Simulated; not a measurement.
## Geometry relaxation, with input and output: GeSi (part 1 of 2)

The run: geometry relaxation of GeSi (slab, 4 atoms in the cell). Method and program: DFT PBE+D3(BJ), scalar-relativistic, plane waves, PAW, PAW set soft_1, no spin polarisation.

The input holds or restrains some coordinates. Forces given for the steps count only the free coordinates.

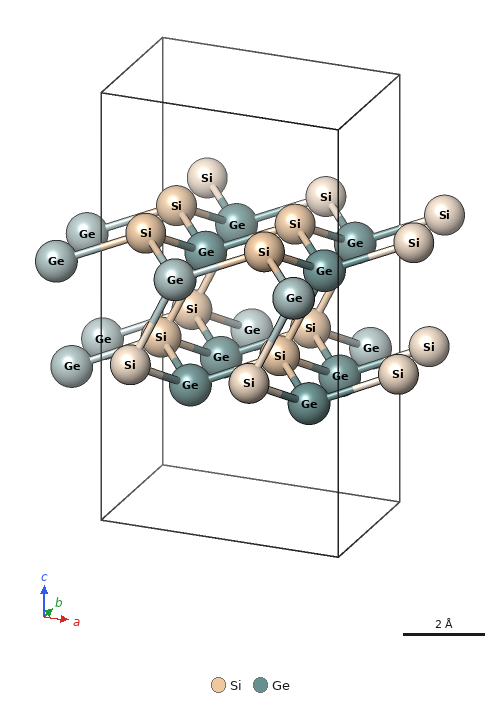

*The structure as given in the input (ball-and-stick view of the 2 × 2 repeat of the cell, with the vacuum cut short, seen slightly off an axis; neighbours outside the cell are drawn fainter). An atom can appear more than once, as a periodic image.*

Near neighbours in the periodic cell (some may lie outside the picture): Si has 4 Ge at 2.41 to 2.46 Å; Ge has 3 Si at 2.41 Å; Si has 3 Ge at 2.40 Å; Ge has 4 Si at 2.40 to 2.46 Å.

## Key numbers

- outcome: converged under the restraints of the input
- electrons treated: 36
- free energy: −9860.4774 eV
- work function, top face: 4.68 eV
- work function, bottom face: 4.59 eV
- Fermi energy: −0.510 eV
- gap on the k-point mesh: none (metallic)
- final volume: 248.62 Å³
- work function (upper face): 4.68 eV
- largest force (length of the vector) at the end, held atoms and coordinates included: 0.256 eV/Å
- hardware: 1 thread of Arm Neoverse N1, 98 GiB of memory available, shared host
- wall time: 3.1 min
- peak memory: 0.45 GiB

## The input
```yaml
crystal:
  lattice:
    - [3.9206516688, 0.0, 0.0]
    - [-1.9603258344, 3.3953839446, 0.0]
    - [0.0, 0.0, 18.6760188852]
  atoms:
    - { symbol: Si, position: [0.3333333333, 0.6666666667, 0.2849019815] }
    - { symbol: Ge, position: [0.6666666667, 0.3333333333, 0.2409507094] }
    - { symbol: Si, position: [0.3333333333, 1.1666666667, 0.4440672054] }
    - { symbol: Ge, position: [0.6666666667, 0.8333333333, 0.4019680425] }
basis:
  ecutwfc: 420
kpoints:
  mp_grid: { grid: [9, 9, 1] }
hamiltonian:
  xc: pbe
  pseudopotentials: { kind: paw, paw: { folder: soft_1 } }
  dispersion: d3bj
scf:
  occupations: { method: gaussian, width: 0.1 }
output:
  forces: true
  eigenvalues: true
  write_density: true
  write_potential: true
  elf: true
  volumetric_format: npy
relax:
  adjacent_minimum: "off"
  f_tol: 0.003
  max_steps: 20
  constraints: [{ site: 1 }, { sites: [0, 2, 3], fix: xy }]
efield:
  axis: 3
  dipole_correction: true
  ramp_width: 0.04
```

Launched with:
```bash
dft run input.yaml --threads 1 --pin off --max-ram 3072MiB --backend cpu --events-out ev --progress --plain --runs-dir out
```

## The program's output
```
Engine: dft, aarch64-unknown-linux-gnu
Pseudopotentials: kind: paw
Pseudopotential: Si, paw, valence charge 4, recommended cutoff 420 eV (normal), [file]
Pseudopotential: Ge, paw, valence charge 14, recommended cutoff 420 eV (normal), [file]
Functional definition: PBE
  parameter kappa = 0.804
  parameter beta = 0.06672455060314922
  exchange = pbe_x(kappa = kappa, mu = beta*pi^2/3)
  correlation = pbe_c(beta = beta)
Crystal: 4 atoms, lattice volume = 248.617 Å³
Basis set: ecut = 420 eV, 4935 PW (Γ), exchange–correlation on 54×54×250 points (8 copies of the dense FFT grid, shifted against one another)
Bands: 22, of which v1, the nominal top of the filled ones, is band 18 counted from 1 (17 counted from 0)
Symmetry: 2 space group operations
Space group: Cm (ITA 8), of the structure as read, at distance tolerance 6.3e-5 Å
k-points: 25 of 81 (time reversal used)
Non-local potential: Si, projectors of the file, l = 0: 2, l = 1: 2, l = 2: 1
Non-local potential: Ge, projectors of the file, l = 0: 2, l = 1: 2, l = 2: 3, l = 3: 1
PAW form: soft (Blöchl's): semilocal exchange-correlation on the pseudo side does not see the compensation charge
PAW one-centre angular grid: Si, 110 points (default); XC on 64 Gauss nodes
PAW one-centre angular grid: Ge, 590 points (default); XC on 64 Gauss nodes
Initial density: superposition of atomic densities (neutral atoms: chi_scale 0, normalization atom)
Initial wavefunctions: pseudopotential atomic-orbital guess
Functional: x = pbe(κ = 0.804, μ = 0.2195149727645171), c = pbe(β = 0.06672455060314922)
SCF iter   1: F=—  HF=-9860.716642 eV  |F-HF|=—  |Δ(HF+E_count)|=         —  Δρ=2.07e-2  dr2=1.38e0  ethr=3.10e-3  p=-0.000 e·Å  D=-1.30e-6 V/Å  ΔV_dip=0.00 eV  dr2_dipole=1.53e-3  V_vac-E_F(+/−)=5.89/5.89 eV  ⟨swp⟩=8.3  Hψ=3154  notcnv=0
efield: sawtooth ramp at fractional position 0.8225 (placed from the atoms, in the widest stretch of the axis that holds none; the zero of the levels goes with the place), width 0.0400; the density the first Hamiltonian is built on has a dipole p = -0.000 e·Å; the dipole correction subtracts the counter field D = -1.30e-6 V/Å, which shifts the + side's vacuum level by +0.00 eV against the − side's; the planar-averaged density in the ramp window peaks in size at 8.4e-7 e/Å³
preconditioner: auto → LDOS  [metal: Δε(μ)=0.021 eV  Ē_g=7.428 eV  σ=0.100 eV  W_gap=0.12  n_scr=40 (ndim 8)  ℏωp=9.4 eV  f_vac=0.580  D(μ)=1.55/eV (n_scr^D=6)  β→1.0]
SCF iter   2: F=—  HF=-9860.442619 eV  |F-HF|=—  |Δ(HF+E_count)|=   2.74e-1  Δρ=5.59e-3  dr2=1.03e-1  ethr=3.10e-3  p=-0.007 e·Å  D=-4.93e-3 V/Å  ΔV_dip=0.09 eV  dr2_dipole=1.39e-3  V_vac-E_F(+/−)=4.79/4.69 eV  ⟨swp⟩=3.0  Hψ=1077  notcnv=0
SCF iter   3: F=—  HF=-9860.430015 eV  |F-HF|=—  |Δ(HF+E_count)|=   1.26e-2  Δρ=1.54e-3  dr2=1.23e-2  ethr=2.87e-4  p=-0.004 e·Å  D=-2.88e-3 V/Å  ΔV_dip=0.05 eV  dr2_dipole=5.81e-4  V_vac-E_F(+/−)=4.80/4.75 eV  ⟨swp⟩=3.4  Hψ=1103  notcnv=0
SCF iter   4: F=—  HF=-9860.426511 eV  |F-HF|=—  |Δ(HF+E_count)|=   3.50e-3  Δρ=4.02e-4  dr2=8.37e-4  ethr=3.42e-5  p=-0.006 e·Å  D=-4.27e-3 V/Å  ΔV_dip=0.08 eV  dr2_dipole=9.12e-6  V_vac-E_F(+/−)=4.75/4.67 eV  ⟨swp⟩=2.0  Hψ=1009  notcnv=0
SCF iter   5: F=—  HF=-9860.426419 eV  |F-HF|=—  |Δ(HF+E_count)|=   9.18e-5  Δρ=2.04e-4  dr2=1.21e-4  ethr=2.32e-6  p=-0.006 e·Å  D=-4.02e-3 V/Å  ΔV_dip=0.08 eV  dr2_dipole=4.42e-6  V_vac-E_F(+/−)=4.71/4.64 eV  ⟨swp⟩=2.0  Hψ=1003  notcnv=0
SCF iter   6: F=—  HF=-9860.426413 eV  |F-HF|=—  |Δ(HF+E_count)|=   5.66e-6  Δρ=6.70e-5  dr2=2.16e-5  ethr=3.36e-7  p=-0.005 e·Å  D=-3.97e-3 V/Å  ΔV_dip=0.07 eV  dr2_dipole=2.63e-6  V_vac-E_F(+/−)=4.70/4.63 eV  ⟨swp⟩=2.0  Hψ=1009  notcnv=0
SCF iter   7: F=—  HF=-9860.426416 eV  |F-HF|=—  |Δ(HF+E_count)|=   3.14e-6  Δρ=1.57e-5  dr2=8.53e-7  ethr=6.01e-8  p=-0.006 e·Å  D=-4.03e-3 V/Å  ΔV_dip=0.08 eV  dr2_dipole=7.62e-9  V_vac-E_F(+/−)=4.70/4.62 eV  ⟨swp⟩=2.2  Hψ=702  notcnv=0
SCF iter   8: F=-9860.426417 eV  HF=-9860.426417 eV  |F-HF|=5.62e-8  |Δ(HF+E_count)|=   5.95e-7  Δρ=3.58e-6  dr2=3.93e-8  ethr=6.25e-10  p=-0.005 e·Å  D=-3.98e-3 V/Å  ΔV_dip=0.07 eV  dr2_dipole=3.48e-11  V_vac-E_F(+/−)=4.70/4.62 eV  ⟨swp⟩=14.6  Hψ=5239  notcnv=0
SCF 1 converged in 8 iterations: F = -9860.426417 eV  dr2 = 3.93e-8
  greatest PAW one-centre occupation: 0.998 electrons in one spin orbital (limit 2), on the Ge atom at site 1 (counted from 0), in its partial waves of l = 2
relax step   1: F+E_penalty+E_count = -9860.42641680 eV  Δ(F+E_penalty+E_count) = +0.000e0 eV  max|allowed force component| = 5.627e-1 eV/Å  Δτ_max = 0.0000 Å  (8 SCF iters, dr2 threshold 2.25e-7 eV, accepted)
Initial density: handed on by an earlier stage of this run
Initial wavefunctions: those handed on with the density
iter 1 solved again at ethr=1.20e-4 eV; its pass at ethr=3.10e-3 eV (dr2=4.32e-2 eV) is discarded
SCF iter   1: F=—  HF=-9860.465608 eV  |F-HF|=—  |Δ(HF+E_count)|=         —  Δρ=3.47e-3  dr2=4.79e-2  ethr=1.20e-4  p=-0.005 e·Å  D=-3.98e-3 V/Å  ΔV_dip=0.07 eV  dr2_dipole=7.77e-3  V_vac-E_F(+/−)=4.74/4.66 eV  ⟨swp⟩=1.0  Hψ=2317  notcnv=0
efield: sawtooth ramp at fractional position 0.8225 (handed on by an earlier solve), width 0.0400; the density the first Hamiltonian is built on has a dipole p = -0.005 e·Å; the dipole correction subtracts the counter field D = -3.98e-3 V/Å, which shifts the + side's vacuum level by +0.07 eV against the − side's; the planar-averaged density in the ramp window peaks in size at 7.5e-7 e/Å³
preconditioner: auto → LDOS  [metal: Δε(μ)=0.079 eV  Ē_g=7.210 eV  σ=0.100 eV  W_gap=0.42  n_scr=40 (ndim 8)  ℏωp=9.4 eV  f_vac=0.588  D(μ)=0.96/eV (n_scr^D=4)  β→1.0]
SCF iter   2: F=—  HF=-9860.467996 eV  |F-HF|=—  |Δ(HF+E_count)|=   2.39e-3  Δρ=1.94e-3  dr2=5.46e-2  ethr=1.20e-4  p=-0.015 e·Å  D=-1.13e-2 V/Å  ΔV_dip=0.21 eV  dr2_dipole=1.31e-2  V_vac-E_F(+/−)=4.82/4.60 eV  ⟨swp⟩=2.5  Hψ=1119  notcnv=0
SCF iter   3: F=—  HF=-9860.460357 eV  |F-HF|=—  |Δ(HF+E_count)|=   7.64e-3  Δρ=3.12e-4  dr2=4.45e-4  ethr=1.20e-4  p=-0.007 e·Å  D=-4.82e-3 V/Å  ΔV_dip=0.09 eV  dr2_dipole=9.01e-5  V_vac-E_F(+/−)=4.72/4.63 eV  ⟨swp⟩=2.1  Hψ=723  notcnv=0
SCF iter   4: F=—  HF=-9860.460481 eV  |F-HF|=—  |Δ(HF+E_count)|=   1.24e-4  Δρ=7.18e-5  dr2=2.59e-5  ethr=1.24e-6  p=-0.007 e·Å  D=-5.00e-3 V/Å  ΔV_dip=0.09 eV  dr2_dipole=2.37e-6  V_vac-E_F(+/−)=4.72/4.63 eV  ⟨swp⟩=2.0  Hψ=756  notcnv=0
SCF iter   5: F=-9860.460474 eV  HF=-9860.460476 eV  |F-HF|=2.07e-6  |Δ(HF+E_count)|=   4.31e-6  Δρ=2.20e-5  dr2=1.71e-6  ethr=5.50e-8  p=-0.007 e·Å  D=-4.94e-3 V/Å  ΔV_dip=0.09 eV  dr2_dipole=1.56e-7  V_vac-E_F(+/−)=4.72/4.63 eV  ⟨swp⟩=16.0  Hψ=6217  notcnv=0
SCF 2 converged in 5 iterations: F = -9860.460474 eV  dr2 = 1.71e-6
relax step   2: F+E_penalty+E_count = -9860.46047433 eV  Δ(F+E_penalty+E_count) = -3.406e-2 eV  max|allowed force component| = 2.942e-1 eV/Å  Δτ_max = 0.1105 Å  (5 SCF iters, dr2 threshold 1.98e-5 eV, accepted)
SCF iter   1: F=—  HF=-9860.473396 eV  |F-HF|=—  |Δ(HF+E_count)|=         —  Δρ=1.35e-3  dr2=7.27e-3  ethr=1.50e-4  p=-0.007 e·Å  D=-4.94e-3 V/Å  ΔV_dip=0.09 eV  dr2_dipole=3.65e-4  V_vac-E_F(+/−)=4.71/4.62 eV  ⟨swp⟩=3.1  Hψ=1339  notcnv=0
efield: sawtooth ramp at fractional position 0.8225 (handed on by an earlier solve), width 0.0400; the density the first Hamiltonian is built on has a dipole p = -0.007 e·Å; the dipole correction subtracts the counter field D = -4.94e-3 V/Å, which shifts the + side's vacuum level by +0.09 eV against the − side's; the planar-averaged density in the ramp window peaks in size at 2.3e-7 e/Å³
preconditioner: auto → LDOS  [metal: Δε(μ)=0.107 eV  Ē_g=7.213 eV  σ=0.100 eV  W_gap=0.49  n_scr=40 (ndim 8)  ℏωp=9.4 eV  f_vac=0.587  D(μ)=0.99/eV (n_scr^D=4)  β→1.0]
SCF iter   2: F=—  HF=-9860.473508 eV  |F-HF|=—  |Δ(HF+E_count)|=   1.13e-4  Δρ=7.57e-4  dr2=6.14e-3  ethr=2.02e-5  p=-0.008 e·Å  D=-6.16e-3 V/Å  ΔV_dip=0.12 eV  dr2_dipole=3.71e-4  V_vac-E_F(+/−)=4.74/4.62 eV  ⟨swp⟩=2.0  Hψ=1205  notcnv=0
SCF iter   3: F=—  HF=-9860.472349 eV  |F-HF|=—  |Δ(HF+E_count)|=   1.16e-3  Δρ=1.12e-4  dr2=5.11e-5  ethr=1.71e-5  p=-0.007 e·Å  D=-5.22e-3 V/Å  ΔV_dip=0.10 eV  dr2_dipole=1.36e-6  V_vac-E_F(+/−)=4.71/4.61 eV  ⟨swp⟩=2.0  Hψ=677  notcnv=0
SCF iter   4: F=—  HF=-9860.472371 eV  |F-HF|=—  |Δ(HF+E_count)|=   2.24e-5  Δρ=2.26e-5  dr2=2.33e-6  ethr=1.50e-8  p=-0.007 e·Å  D=-5.20e-3 V/Å  ΔV_dip=0.10 eV  dr2_dipole=2.71e-7  V_vac-E_F(+/−)=4.71/4.61 eV  ⟨swp⟩=16.6  Hψ=6279  notcnv=0
SCF iter   5: F=-9860.472371 eV  HF=-9860.472371 eV  |F-HF|=3.37e-7  |Δ(HF+E_count)|=   3.86e-8  Δρ=7.83e-6  dr2=3.51e-7  ethr=6.47e-9  p=-0.007 e·Å  D=-5.22e-3 V/Å  ΔV_dip=0.10 eV  dr2_dipole=1.30e-7  V_vac-E_F(+/−)=4.71/4.61 eV  ⟨swp⟩=9.1  Hψ=4491  notcnv=0
SCF 3 converged in 5 iterations: F = -9860.472371 eV  dr2 = 3.51e-7
relax step   3: F+E_penalty+E_count = -9860.47237093 eV  Δ(F+E_penalty+E_count) = -1.190e-2 eV  max|allowed force component| = 1.461e-1 eV/Å  Δτ_max = 0.0358 Å  (5 SCF iters, dr2 threshold 5.41e-6 eV, accepted)
SCF iter   1: F=—  HF=-9860.475519 eV  |F-HF|=—  |Δ(HF+E_count)|=         —  Δρ=1.16e-3  dr2=7.00e-3  ethr=4.65e-4  p=-0.007 e·Å  D=-5.22e-3 V/Å  ΔV_dip=0.10 eV  dr2_dipole=1.22e-3  V_vac-E_F(+/−)=4.65/4.55 eV  ⟨swp⟩=4.1  Hψ=1490  notcnv=0
efield: sawtooth ramp at fractional position 0.8225 (handed on by an earlier solve), width 0.0400; the density the first Hamiltonian is built on has a dipole p = -0.007 e·Å; the dipole correction subtracts the counter field D = -5.22e-3 V/Å, which shifts the + side's vacuum level by +0.10 eV against the − side's; the planar-averaged density in the ramp window peaks in size at 3.7e-7 e/Å³
preconditioner: auto → LDOS  [metal: Δε(μ)=0.091 eV  Ē_g=7.259 eV  σ=0.100 eV  W_gap=0.43  n_scr=40 (ndim 8)  ℏωp=9.4 eV  f_vac=0.590  D(μ)=0.96/eV (n_scr^D=4)  β→1.0]
SCF iter   2: F=—  HF=-9860.475389 eV  |F-HF|=—  |Δ(HF+E_count)|=   1.30e-4  Δρ=4.64e-4  dr2=4.56e-3  ethr=1.94e-5  p=-0.002 e·Å  D=-1.42e-3 V/Å  ΔV_dip=0.03 eV  dr2_dipole=1.74e-3  V_vac-E_F(+/−)=4.66/4.63 eV  ⟨swp⟩=2.0  Hψ=854  notcnv=0
SCF iter   3: F=—  HF=-9860.474869 eV  |F-HF|=—  |Δ(HF+E_count)|=   5.20e-4  Δρ=1.17e-4  dr2=2.78e-4  ethr=1.27e-5  p=-0.007 e·Å  D=-5.07e-3 V/Å  ΔV_dip=0.09 eV  dr2_dipole=1.11e-4  V_vac-E_F(+/−)=4.68/4.58 eV  ⟨swp⟩=2.0  Hψ=645  notcnv=0
SCF iter   4: F=—  HF=-9860.474852 eV  |F-HF|=—  |Δ(HF+E_count)|=   1.65e-5  Δρ=3.40e-5  dr2=1.10e-5  ethr=7.73e-7  p=-0.006 e·Å  D=-4.63e-3 V/Å  ΔV_dip=0.09 eV  dr2_dipole=2.64e-6  V_vac-E_F(+/−)=4.67/4.59 eV  ⟨swp⟩=1.8  Hψ=599  notcnv=0
SCF iter   5: F=-9860.474850 eV  HF=-9860.474851 eV  |F-HF|=3.23e-7  |Δ(HF+E_count)|=   1.38e-6  Δρ=8.44e-6  dr2=4.02e-7  ethr=1.46e-8  p=-0.006 e·Å  D=-4.58e-3 V/Å  ΔV_dip=0.09 eV  dr2_dipole=9.98e-8  V_vac-E_F(+/−)=4.68/4.59 eV  ⟨swp⟩=15.4  Hψ=5389  notcnv=0
SCF 4 converged in 5 iterations: F = -9860.474850 eV  dr2 = 4.02e-7
  Residual-converged pass: ⟨swp⟩=1.0  Hψ=651  notcnv=0  max |occ|·‖R‖ = 7.0e-9 eV (tolerance 1.0e-8 eV)  dr2=4.02e-7  dr2_onsite=1.25e-7  max |Δocc| = 3.0e-11
relax step   4: F+E_penalty+E_count = -9860.47485035 eV  Δ(F+E_penalty+E_count) = -2.479e-3 eV  max|allowed force component| = 1.154e-1 eV/Å  Δτ_max = 0.0533 Å  (5 SCF iters, dr2 threshold 5.27e-6 eV, accepted)
SCF iter   1: F=—  HF=-9860.477607 eV  |F-HF|=—  |Δ(HF+E_count)|=         —  Δρ=9.45e-4  dr2=3.14e-3  ethr=9.40e-5  p=-0.006 e·Å  D=-4.58e-3 V/Å  ΔV_dip=0.09 eV  dr2_dipole=6.44e-4  V_vac-E_F(+/−)=4.70/4.61 eV  ⟨swp⟩=3.4  Hψ=1357  notcnv=0
efield: sawtooth ramp at fractional position 0.8225 (handed on by an earlier solve), width 0.0400; the density the first Hamiltonian is built on has a dipole p = -0.006 e·Å; the dipole correction subtracts the counter field D = -4.58e-3 V/Å, which shifts the + side's vacuum level by +0.09 eV against the − side's; the planar-averaged density in the ramp window peaks in size at 5.9e-7 e/Å³
preconditioner: auto → LDOS  [metal: Δε(μ)=0.092 eV  Ē_g=7.232 eV  σ=0.100 eV  W_gap=0.43  n_scr=40 (ndim 8)  ℏωp=9.4 eV  f_vac=0.587  D(μ)=0.95/eV (n_scr^D=4)  β→1.0]
SCF iter   2: F=—  HF=-9860.477611 eV  |F-HF|=—  |Δ(HF+E_count)|=   3.50e-6  Δρ=4.19e-4  dr2=2.59e-3  ethr=8.72e-6  p=-0.009 e·Å  D=-6.89e-3 V/Å  ΔV_dip=0.13 eV  dr2_dipole=9.73e-4  V_vac-E_F(+/−)=4.71/4.58 eV  ⟨swp⟩=2.0  Hψ=1201  notcnv=0
SCF iter   3: F=—  HF=-9860.477305 eV  |F-HF|=—  |Δ(HF+E_count)|=   3.06e-4  Δρ=8.51e-5  dr2=1.08e-4  ethr=7.19e-6  p=-0.006 e·Å  D=-4.56e-3 V/Å  ΔV_dip=0.09 eV  dr2_dipole=4.19e-5  V_vac-E_F(+/−)=4.68/4.60 eV  ⟨swp⟩=2.0  Hψ=647  notcnv=0
SCF iter   4: F=—  HF=-9860.477306 eV  |F-HF|=—  |Δ(HF+E_count)|=   3.68e-7  Δρ=2.44e-5  dr2=3.90e-6  ethr=3.01e-7  p=-0.007 e·Å  D=-4.80e-3 V/Å  ΔV_dip=0.09 eV  dr2_dipole=5.09e-7  V_vac-E_F(+/−)=4.68/4.59 eV  ⟨swp⟩=1.8  Hψ=607  notcnv=0
SCF iter   5: F=-9860.477305 eV  HF=-9860.477305 eV  |F-HF|=1.64e-7  |Δ(HF+E_count)|=   7.20e-7  Δρ=5.76e-6  dr2=2.23e-7  ethr=9.13e-9  p=-0.007 e·Å  D=-4.79e-3 V/Å  ΔV_dip=0.09 eV  dr2_dipole=5.85e-8  V_vac-E_F(+/−)=4.68/4.59 eV  ⟨swp⟩=14.8  Hψ=5136  notcnv=0
SCF 5 converged in 5 iterations: F = -9860.477305 eV  dr2 = 2.23e-7
relax step   5: F+E_penalty+E_count = -9860.47730466 eV  Δ(F+E_penalty+E_count) = -2.454e-3 eV  max|allowed force component| = 1.110e-2 eV/Å  Δτ_max = 0.0430 Å  (5 SCF iters, dr2 threshold 3.29e-6 eV, accepted)
iter 1 solved again at ethr=6.96e-10 eV; its pass at ethr=3.10e-3 eV (dr2=2.51e-7 eV) is discarded
SCF iter   1: F=—  HF=-9860.477324 eV  |F-HF|=—  |Δ(HF+E_count)|=         —  Δρ=5.95e-6  dr2=2.51e-7  ethr=6.96e-10  p=-0.007 e·Å  D=-4.79e-3 V/Å  ΔV_dip=0.09 eV  dr2_dipole=6.89e-8  V_vac-E_F(+/−)=4.68/4.59 eV  ⟨swp⟩=1.0  Hψ=1700  notcnv=0
efield: sawtooth ramp at fractional position 0.8225 (handed on by an earlier solve), width 0.0400; the density the first Hamiltonian is built on has a dipole p = -0.007 e·Å; the dipole correction subtracts the counter field D = -4.79e-3 V/Å, which shifts the + side's vacuum level by +0.09 eV against the − side's; the planar-averaged density in the ramp window peaks in size at 6.1e-7 e/Å³
preconditioner: auto → LDOS  [metal: Δε(μ)=0.091 eV  Ē_g=7.232 eV  σ=0.100 eV  W_gap=0.43  n_scr=40 (ndim 8)  ℏωp=9.4 eV  f_vac=0.587  D(μ)=0.95/eV (n_scr^D=4)  β→1.0]
SCF iter   2: F=—  HF=-9860.477305 eV  |F-HF|=—  |Δ(HF+E_count)|=   1.89e-5  Δρ=3.78e-6  dr2=1.66e-7  ethr=6.96e-10  p=-0.007 e·Å  D=-4.81e-3 V/Å  ΔV_dip=0.09 eV  dr2_dipole=7.57e-8  V_vac-E_F(+/−)=4.68/4.59 eV  ⟨swp⟩=2.0  Hψ=877  notcnv=0
SCF iter   3: F=-9860.477305 eV  HF=-9860.477305 eV  |F-HF|=4.49e-9  |Δ(HF+E_count)|=   3.21e-8  Δρ=1.02e-6  dr2=2.88e-9  ethr=2.50e-11  p=-0.007 e·Å  D=-4.78e-3 V/Å  ΔV_dip=0.09 eV  dr2_dipole=5.59e-11  V_vac-E_F(+/−)=4.68/4.59 eV  ⟨swp⟩=7.9  Hψ=3943  notcnv=0
SCF 6 converged in 3 iterations: F = -9860.477305 eV  dr2 = 2.88e-9
relax step   6: F+E_penalty+E_count = -9860.47730488 eV  Δ(F+E_penalty+E_count) = -2.225e-7 eV  max|allowed force component| = 1.107e-2 eV/Å  Δτ_max = 0.0000 Å  (3 SCF iters, accepted)
```
